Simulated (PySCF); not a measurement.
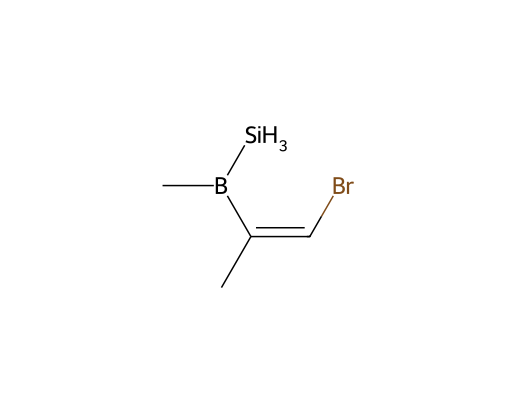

The computed structure is the end point of a GFN2-xTB optimisation. No frequency run is at hand to confirm it as a minimum. Level of theory: ωB97X-D/def2-SVPD, gas phase (PySCF 2.14.0). Excitations: vertical, linear response.

What is the HOMO energy (Kohn–Sham orbital)?

Answer. −8.66 eV.

Give the lowest vertical singlet excitation at this level.

Answer. 4.04 eV.

Estimate the brightest of the 8 lowest singlets.

Answer. 6.33 eV.

What is the mean static polarisability?

Answer. 112.4 bohr³.

The geometry is semi-empirical. Around B, Br, Si such bond lengths and angles can be off by a tenth of an ångström or more and by several degrees, and values that hang on the shape move with them.

Timing: the TDDFT wB97X-D/def2-SVPD run behind this (17 atoms in its input) needed 85 s of wall time on one thread of Arm Neoverse V1, with a peak memory of 1.1 GiB. The host was shared, so the time is rough.
